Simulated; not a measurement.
**CH₄OZn: molecular dynamics (part 1 of 3)**

CH₄OZn, computed with RKS B3LYP/def2-SVP.

It belongs to a series of runs on one base structure; here: dynamics from the start.

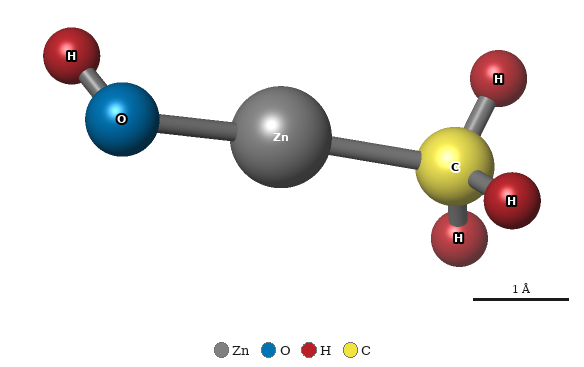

**Figure 1.** The structure as given in the input (ball-and-stick view, seen at a tilt). Sticks mark near contacts. Bond lengths as drawn: C–H 1.10 Å, C–Zn 1.94 Å, H–O 0.97 Å and O–Zn 1.79 Å.

Input file
```yaml
crystal:
  periodic: [false, false, false]
  atoms:
    - { symbol: Zn, position_ang: [-0.083077, -0.027571, -0.02968] }
    - { symbol: O, position_ang: [-0.022942, -0.008998, 1.754328] }
    - { symbol: H, position_ang: [-0.842441, -0.256842, 2.200403] }
    - { symbol: C, position_ang: [-0.003385, -0.002362, -1.965839] }
    - { symbol: H, position_ang: [0.290669, -0.987296, -2.362136] }
    - { symbol: H, position_ang: [-0.981662, 0.26196, -2.398161] }
    - { symbol: H, position_ang: [0.733339, 0.739709, -2.313314] }
basis:
  gaussian: { orbitals: def2-SVP }
hamiltonian:
  xc: b3lyp
md:
  timestep: 1.0
  n_steps: 166
  ensemble: nve
  temperature: 500.0
  initial_velocities: maxwell_boltzmann
  seed: 422279
  masses: [{ species: H, mass: 10.0 }]
```

Run on 2 threads of Arm Neoverse N1, 24 GiB of memory available, shared host.

Launch command:
```bash
dft run input.yaml --threads 2 --pin off --max-ram 3072MiB --backend cpu --events-out ev --progress --plain --runs-dir out
```

Output
```
Engine: dft, aarch64-unknown-linux-gnu
Functional definition: B3LYP
  parameter a0 = 0.2
  parameter ax = 0.72
  parameter ac = 0.81
  exchange = (1 - a0 - ax)*slater_x + ax*b88_x + a0*exact_x
  correlation = (1 - ac)*vwn_rpa_c + ac*lyp_c
837 factors; integrals over basis functions are off by at most 3.0e-4 eV
mean field evaluation 1: about -51549.0416 eV, gradient 7.9e1 eV
mean field evaluation 2: about -51513.2536 eV, gradient 1.5e2 eV
mean field evaluation 4: about -51561.0483 eV, gradient 1.1e1 eV
mean field evaluation 8: about -51561.3581 eV, gradient 2.2e-1 eV
mean field evaluation 16: about -51561.3583 eV, gradient 1.4e-5 eV
mean field -51561.35825314 eV, -1894.8449662590 hartree, gradient 1.4e-5 eV, S^2 0.000000; 0 other end points of the search recorded, 0 dependent functions left out
the calculation of the forces begins
reference -51561.35848305 eV, -1894.8449747081 hartree; 24, 24 occupied and 55, 55 virtual orbitals, 837 factors
md step     0: t =     0.00 fs  T =   500.0 K  F+E_penalty+E_count = -51561.35825314 eV  E_kin = 0.323150 eV  conserved = -51561.03510314 eV  (27 SCF iters)
these checks for a lower state are left out or cut short: starts, cluster_reference, orbital_swaps, neighbouring_geometries, increment
837 factors; integrals over basis functions are off by at most 3.1e-4 eV
mean field -51561.35137763 eV, -1894.8447135888 hartree, gradient 1.2e-5 eV, S^2 0.000000; 0 other end points of the search recorded, 0 dependent functions left out
the calculation of the forces begins
reference -51561.35160725 eV, -1894.8447220269 hartree; 24, 24 occupied and 55, 55 virtual orbitals, 837 factors
md step     1: t =     1.00 fs  T =   489.4 K  F+E_penalty+E_count = -51561.35137763 eV  E_kin = 0.316323 eV  conserved = -51561.03505507 eV  (30 SCF iters)
[... from here on the SCF iterations and repeated set-up lines of each step are left out, up to the last step ...]
md step     2: t =     2.00 fs  T =   459.2 K  F+E_penalty+E_count = -51561.33167880 eV  E_kin = 0.296804 eV  conserved = -51561.03487480 eV  (30 SCF iters)
md step     3: t =     3.00 fs  T =   413.9 K  F+E_penalty+E_count = -51561.30211477 eV  E_kin = 0.267511 eV  conserved = -51561.03460349 eV  (30 SCF iters)
md step     4: t =     4.00 fs  T =   360.2 K  F+E_penalty+E_count = -51561.26709254 eV  E_kin = 0.232800 eV  conserved = -51561.03429223 eV  (30 SCF iters)
md step     5: t =     5.00 fs  T =   305.8 K  F+E_penalty+E_count = -51561.23164620 eV  E_kin = 0.197653 eV  conserved = -51561.03399363 eV  (30 SCF iters)
md step     6: t =     6.00 fs  T =   258.1 K  F+E_penalty+E_count = -51561.20058616 eV  E_kin = 0.166831 eV  conserved = -51561.03375545 eV  (30 SCF iters)
md step     7: t =     7.00 fs  T =   223.0 K  F+E_penalty+E_count = -51561.17772501 eV  E_kin = 0.144109 eV  conserved = -51561.03361625 eV  (30 SCF iters)
md step     8: t =     8.00 fs  T =   203.7 K  F+E_penalty+E_count = -51561.16526385 eV  E_kin = 0.131664 eV  conserved = -51561.03359969 eV  (31 SCF iters)
md step     9: t =     9.00 fs  T =   200.7 K  F+E_penalty+E_count = -51561.16342717 eV  E_kin = 0.129717 eV  conserved = -51561.03370979 eV  (31 SCF iters)
md step    10: t =    10.00 fs  T =   211.2 K  F+E_penalty+E_count = -51561.17043008 eV  E_kin = 0.136505 eV  conserved = -51561.03392542 eV  (31 SCF iters)
md step    11: t =    11.00 fs  T =   230.0 K  F+E_penalty+E_count = -51561.18284682 eV  E_kin = 0.148647 eV  conserved = -51561.03419957 eV  (31 SCF iters)
md step    12: t =    12.00 fs  T =   250.5 K  F+E_penalty+E_count = -51561.19638162 eV  E_kin = 0.161916 eV  conserved = -51561.03446590 eV  (31 SCF iters)
md step    13: t =    13.00 fs  T =   266.6 K  F+E_penalty+E_count = -51561.20692735 eV  E_kin = 0.172273 eV  conserved = -51561.03465458 eV  (31 SCF iters)
md step    14: t =    14.00 fs  T =   273.8 K  F+E_penalty+E_count = -51561.21165675 eV  E_kin = 0.176942 eV  conserved = -51561.03471463 eV  (31 SCF iters)
md step    15: t =    15.00 fs  T =   271.0 K  F+E_penalty+E_count = -51561.20979779 eV  E_kin = 0.175164 eV  conserved = -51561.03463385 eV  (31 SCF iters)
md step    16: t =    16.00 fs  T =   260.5 K  F+E_penalty+E_count = -51561.20279133 eV  E_kin = 0.168346 eV  conserved = -51561.03444544 eV  (31 SCF iters)
md step    17: t =    17.00 fs  T =   246.8 K  F+E_penalty+E_count = -51561.19374234 eV  E_kin = 0.159527 eV  conserved = -51561.03421576 eV  (27 SCF iters)
md step    18: t =    18.00 fs  T =   235.7 K  F+E_penalty+E_count = -51561.18635873 eV  E_kin = 0.152338 eV  conserved = -51561.03402086 eV  (32 SCF iters)
md step    19: t =    19.00 fs  T =   231.8 K  F+E_penalty+E_count = -51561.18374636 eV  E_kin = 0.149824 eV  conserved = -51561.03392276 eV  (31 SCF iters)
md step    20: t =    20.00 fs  T =   237.5 K  F+E_penalty+E_count = -51561.18743409 eV  E_kin = 0.153482 eV  conserved = -51561.03395222 eV  (31 SCF iters)
md step    21: t =    21.00 fs  T =   251.9 K  F+E_penalty+E_count = -51561.19691156 eV  E_kin = 0.162815 eV  conserved = -51561.03409622 eV  (31 SCF iters)
md step    22: t =    22.00 fs  T =   271.6 K  F+E_penalty+E_count = -51561.20985059 eV  E_kin = 0.175551 eV  conserved = -51561.03429997 eV  (31 SCF iters)
md step    23: t =    23.00 fs  T =   291.6 K  F+E_penalty+E_count = -51561.22296395 eV  E_kin = 0.188476 eV  conserved = -51561.03448814 eV  (31 SCF iters)
md step    24: t =    24.00 fs  T =   307.2 K  F+E_penalty+E_count = -51561.23316641 eV  E_kin = 0.198567 eV  conserved = -51561.03459919 eV  (31 SCF iters)
md step    25: t =    25.00 fs  T =   315.5 K  F+E_penalty+E_count = -51561.23852726 eV  E_kin = 0.203916 eV  conserved = -51561.03461099 eV  (31 SCF iters)
md step    26: t =    26.00 fs  T =   315.8 K  F+E_penalty+E_count = -51561.23863175 eV  E_kin = 0.204089 eV  conserved = -51561.03454322 eV  (31 SCF iters)
md step    27: t =    27.00 fs  T =   309.3 K  F+E_penalty+E_count = -51561.23430808 eV  E_kin = 0.199869 eV  conserved = -51561.03443939 eV  (32 SCF iters)
md step    28: t =    28.00 fs  T =   298.1 K  F+E_penalty+E_count = -51561.22698001 eV  E_kin = 0.192637 eV  conserved = -51561.03434308 eV  (32 SCF iters)
md step    29: t =    29.00 fs  T =   284.3 K  F+E_penalty+E_count = -51561.21800108 eV  E_kin = 0.183720 eV  conserved = -51561.03428128 eV  (31 SCF iters)
md step    30: t =    30.00 fs  T =   269.2 K  F+E_penalty+E_count = -51561.20823027 eV  E_kin = 0.173971 eV  conserved = -51561.03425917 eV  (31 SCF iters)
md step    31: t =    31.00 fs  T =   253.2 K  F+E_penalty+E_count = -51561.19793883 eV  E_kin = 0.163675 eV  conserved = -51561.03426428 eV  (32 SCF iters)
md step    32: t =    32.00 fs  T =   236.3 K  F+E_penalty+E_count = -51561.18699526 eV  E_kin = 0.152721 eV  conserved = -51561.03427450 eV  (32 SCF iters)
md step    33: t =    33.00 fs  T =   218.1 K  F+E_penalty+E_count = -51561.17520562 eV  E_kin = 0.140939 eV  conserved = -51561.03426681 eV  (31 SCF iters)
md step    34: t =    34.00 fs  T =   198.7 K  F+E_penalty+E_count = -51561.16267286 eV  E_kin = 0.128448 eV  conserved = -51561.03422475 eV  (32 SCF iters)
md step    35: t =    35.00 fs  T =   179.3 K  F+E_penalty+E_count = -51561.15005260 eV  E_kin = 0.115908 eV  conserved = -51561.03414470 eV  (27 SCF iters)
md step    36: t =    36.00 fs  T =   161.8 K  F+E_penalty+E_count = -51561.13860505 eV  E_kin = 0.104565 eV  conserved = -51561.03403958 eV  (26 SCF iters)
md step    37: t =    37.00 fs  T =   148.6 K  F+E_penalty+E_count = -51561.12998664 eV  E_kin = 0.096049 eV  conserved = -51561.03393751 eV  (26 SCF iters)
md step    38: t =    38.00 fs  T =   142.3 K  F+E_penalty+E_count = -51561.12580960 eV  E_kin = 0.091937 eV  conserved = -51561.03387254 eV  (23 SCF iters)
md step    39: t =    39.00 fs  T =   144.3 K  F+E_penalty+E_count = -51561.12711601 eV  E_kin = 0.093247 eV  conserved = -51561.03386939 eV  (25 SCF iters)
md step    40: t =    40.00 fs  T =   154.8 K  F+E_penalty+E_count = -51561.13399574 eV  E_kin = 0.100065 eV  conserved = -51561.03393055 eV  (25 SCF iters)
md step    41: t =    41.00 fs  T =   172.5 K  F+E_penalty+E_count = -51561.14554042 eV  E_kin = 0.111506 eV  conserved = -51561.03403478 eV  (25 SCF iters)
md step    42: t =    42.00 fs  T =   195.0 K  F+E_penalty+E_count = -51561.16015408 eV  E_kin = 0.126004 eV  conserved = -51561.03415001 eV  (25 SCF iters)
md step    43: t =    43.00 fs  T =   219.4 K  F+E_penalty+E_count = -51561.17603661 eV  E_kin = 0.141786 eV  conserved = -51561.03425076 eV  (32 SCF iters)
md step    44: t =    44.00 fs  T =   243.3 K  F+E_penalty+E_count = -51561.19157837 eV  E_kin = 0.157249 eV  conserved = -51561.03432917 eV  (31 SCF iters)
md step    45: t =    45.00 fs  T =   264.8 K  F+E_penalty+E_count = -51561.20550538 eV  E_kin = 0.171114 eV  conserved = -51561.03439120 eV  (32 SCF iters)
md step    46: t =    46.00 fs  T =   282.2 K  F+E_penalty+E_count = -51561.21682414 eV  E_kin = 0.182381 eV  conserved = -51561.03444271 eV  (31 SCF iters)
md step    47: t =    47.00 fs  T =   294.4 K  F+E_penalty+E_count = -51561.22476289 eV  E_kin = 0.190286 eV  conserved = -51561.03447657 eV  (32 SCF iters)
md step    48: t =    48.00 fs  T =   300.8 K  F+E_penalty+E_count = -51561.22888943 eV  E_kin = 0.194418 eV  conserved = -51561.03447172 eV  (31 SCF iters)
md step    49: t =    49.00 fs  T =   301.7 K  F+E_penalty+E_count = -51561.22941561 eV  E_kin = 0.195009 eV  conserved = -51561.03440648 eV  (32 SCF iters)
md step    50: t =    50.00 fs  T =   299.0 K  F+E_penalty+E_count = -51561.22749501 eV  E_kin = 0.193217 eV  conserved = -51561.03427769 eV  (31 SCF iters)
md step    51: t =    51.00 fs  T =   295.7 K  F+E_penalty+E_count = -51561.22523037 eV  E_kin = 0.191116 eV  conserved = -51561.03411475 eV  (31 SCF iters)
md step    52: t =    52.00 fs  T =   295.9 K  F+E_penalty+E_count = -51561.22519749 eV  E_kin = 0.191221 eV  conserved = -51561.03397675 eV  (25 SCF iters)
md step    53: t =    53.00 fs  T =   302.7 K  F+E_penalty+E_count = -51561.22954183 eV  E_kin = 0.195612 eV  conserved = -51561.03392968 eV  (31 SCF iters)
md step    54: t =    54.00 fs  T =   317.1 K  F+E_penalty+E_count = -51561.23898769 eV  E_kin = 0.204973 eV  conserved = -51561.03401429 eV  (28 SCF iters)
md step    55: t =    55.00 fs  T =   337.3 K  F+E_penalty+E_count = -51561.25224124 eV  E_kin = 0.218021 eV  conserved = -51561.03422070 eV  (31 SCF iters)
md step    56: t =    56.00 fs  T =   358.5 K  F+E_penalty+E_count = -51561.26615924 eV  E_kin = 0.231673 eV  conserved = -51561.03448586 eV  (31 SCF iters)
md step    57: t =    57.00 fs  T =   374.4 K  F+E_penalty+E_count = -51561.27670849 eV  E_kin = 0.241989 eV  conserved = -51561.03471925 eV  (31 SCF iters)
md step    58: t =    58.00 fs  T =   379.8 K  F+E_penalty+E_count = -51561.28033144 eV  E_kin = 0.245488 eV  conserved = -51561.03484374 eV  (31 SCF iters)
md step    59: t =    59.00 fs  T =   371.8 K  F+E_penalty+E_count = -51561.27510654 eV  E_kin = 0.240276 eV  conserved = -51561.03483024 eV  (31 SCF iters)
md step    60: t =    60.00 fs  T =   350.4 K  F+E_penalty+E_count = -51561.26119217 eV  E_kin = 0.226486 eV  conserved = -51561.03470595 eV  (32 SCF iters)
md step    61: t =    61.00 fs  T =   318.6 K  F+E_penalty+E_count = -51561.24043554 eV  E_kin = 0.205905 eV  conserved = -51561.03453095 eV  (31 SCF iters)
md step    62: t =    62.00 fs  T =   280.2 K  F+E_penalty+E_count = -51561.21548463 eV  E_kin = 0.181124 eV  conserved = -51561.03436083 eV  (31 SCF iters)
md step    63: t =    63.00 fs  T =   239.4 K  F+E_penalty+E_count = -51561.18895872 eV  E_kin = 0.154739 eV  conserved = -51561.03421927 eV  (31 SCF iters)
md step    64: t =    64.00 fs  T =   199.6 K  F+E_penalty+E_count = -51561.16307778 eV  E_kin = 0.128979 eV  conserved = -51561.03409845 eV  (31 SCF iters)
md step    65: t =    65.00 fs  T =   163.7 K  F+E_penalty+E_count = -51561.13975472 eV  E_kin = 0.105774 eV  conserved = -51561.03398068 eV  (31 SCF iters)
md step    66: t =    66.00 fs  T =   134.6 K  F+E_penalty+E_count = -51561.12084092 eV  E_kin = 0.086980 eV  conserved = -51561.03386130 eV  (24 SCF iters)
md step    67: t =    67.00 fs  T =   115.2 K  F+E_penalty+E_count = -51561.10818783 eV  E_kin = 0.074431 eV  conserved = -51561.03375710 eV  (25 SCF iters)
md step    68: t =    68.00 fs  T =   107.8 K  F+E_penalty+E_count = -51561.10339075 eV  E_kin = 0.069691 eV  conserved = -51561.03369946 eV  (25 SCF iters)
md step    69: t =    69.00 fs  T =   113.9 K  F+E_penalty+E_count = -51561.10731233 eV  E_kin = 0.073593 eV  conserved = -51561.03371967 eV  (25 SCF iters)
md step    70: t =    70.00 fs  T =   132.7 K  F+E_penalty+E_count = -51561.11960521 eV  E_kin = 0.085770 eV  conserved = -51561.03383523 eV  (24 SCF iters)
md step    71: t =    71.00 fs  T =   161.5 K  F+E_penalty+E_count = -51561.13844654 eV  E_kin = 0.104405 eV  conserved = -51561.03404137 eV  (25 SCF iters)
md step    72: t =    72.00 fs  T =   195.4 K  F+E_penalty+E_count = -51561.16062000 eV  E_kin = 0.126311 eV  conserved = -51561.03430859 eV  (31 SCF iters)
md step    73: t =    73.00 fs  T =   228.1 K  F+E_penalty+E_count = -51561.18198470 eV  E_kin = 0.147399 eV  conserved = -51561.03458567 eV  (31 SCF iters)
md step    74: t =    74.00 fs  T =   252.9 K  F+E_penalty+E_count = -51561.19827854 eV  E_kin = 0.163470 eV  conserved = -51561.03480887 eV  (27 SCF iters)
md step    75: t =    75.00 fs  T =   264.9 K  F+E_penalty+E_count = -51561.20611045 eV  E_kin = 0.171194 eV  conserved = -51561.03491633 eV  (31 SCF iters)
md step    76: t =    76.00 fs  T =   261.6 K  F+E_penalty+E_count = -51561.20391017 eV  E_kin = 0.169043 eV  conserved = -51561.03486697 eV  (31 SCF iters)
md step    77: t =    77.00 fs  T =   244.3 K  F+E_penalty+E_count = -51561.19254169 eV  E_kin = 0.157883 eV  conserved = -51561.03465915 eV  (32 SCF iters)
md step    78: t =    78.00 fs  T =   218.1 K  F+E_penalty+E_count = -51561.17530171 eV  E_kin = 0.140961 eV  conserved = -51561.03434066 eV  (32 SCF iters)
md step    79: t =    79.00 fs  T =   190.6 K  F+E_penalty+E_count = -51561.15716209 eV  E_kin = 0.123161 eV  conserved = -51561.03400127 eV  (32 SCF iters)
md step    80: t =    80.00 fs  T =   169.6 K  F+E_penalty+E_count = -51561.14337898 eV  E_kin = 0.109633 eV  conserved = -51561.03374595 eV  (31 SCF iters)
md step    81: t =    81.00 fs  T =   161.3 K  F+E_penalty+E_count = -51561.13788350 eV  E_kin = 0.104227 eV  conserved = -51561.03365621 eV  (25 SCF iters)
md step    82: t =    82.00 fs  T =   167.5 K  F+E_penalty+E_count = -51561.14203796 eV  E_kin = 0.108281 eV  conserved = -51561.03375691 eV  (25 SCF iters)
md step    83: t =    83.00 fs  T =   186.0 K  F+E_penalty+E_count = -51561.15425038 eV  E_kin = 0.120244 eV  conserved = -51561.03400681 eV  (25 SCF iters)
md step    84: t =    84.00 fs  T =   210.9 K  F+E_penalty+E_count = -51561.17059574 eV  E_kin = 0.136279 eV  conserved = -51561.03431694 eV  (32 SCF iters)
md step    85: t =    85.00 fs  T =   234.5 K  F+E_penalty+E_count = -51561.18616986 eV  E_kin = 0.151582 eV  conserved = -51561.03458770 eV  (31 SCF iters)
md step    86: t =    86.00 fs  T =   250.5 K  F+E_penalty+E_count = -51561.19662175 eV  E_kin = 0.161876 eV  conserved = -51561.03474552 eV  (31 SCF iters)
md step    87: t =    87.00 fs  T =   254.6 K  F+E_penalty+E_count = -51561.19930844 eV  E_kin = 0.164545 eV  conserved = -51561.03476309 eV  (31 SCF iters)
md step    88: t =    88.00 fs  T =   246.2 K  F+E_penalty+E_count = -51561.19375691 eV  E_kin = 0.159100 eV  conserved = -51561.03465737 eV  (32 SCF iters)
md step    89: t =    89.00 fs  T =   227.4 K  F+E_penalty+E_count = -51561.18144204 eV  E_kin = 0.146969 eV  conserved = -51561.03447282 eV  (32 SCF iters)
md step    90: t =    90.00 fs  T =   202.5 K  F+E_penalty+E_count = -51561.16512476 eV  E_kin = 0.130864 eV  conserved = -51561.03426044 eV  (32 SCF iters)
md step    91: t =    91.00 fs  T =   176.4 K  F+E_penalty+E_count = -51561.14806398 eV  E_kin = 0.114001 eV  conserved = -51561.03406265 eV  (25 SCF iters)
md step    92: t =    92.00 fs  T =   153.8 K  F+E_penalty+E_count = -51561.13333964 eV  E_kin = 0.099432 eV  conserved = -51561.03390723 eV  (24 SCF iters)
md step    93: t =    93.00 fs  T =   138.6 K  F+E_penalty+E_count = -51561.12339179 eV  E_kin = 0.089583 eV  conserved = -51561.03380853 eV  (27 SCF iters)
md step    94: t =    94.00 fs  T =   133.1 K  F+E_penalty+E_count = -51561.11977033 eV  E_kin = 0.085999 eV  conserved = -51561.03377149 eV  (25 SCF iters)
```

Timing: the B3LYP/def2-SVP dynamics run behind this (7 atoms in its input) took 8.1 min of wall time on 2 threads of Arm Neoverse N1. The machine was shared with other jobs. The program was a development build.
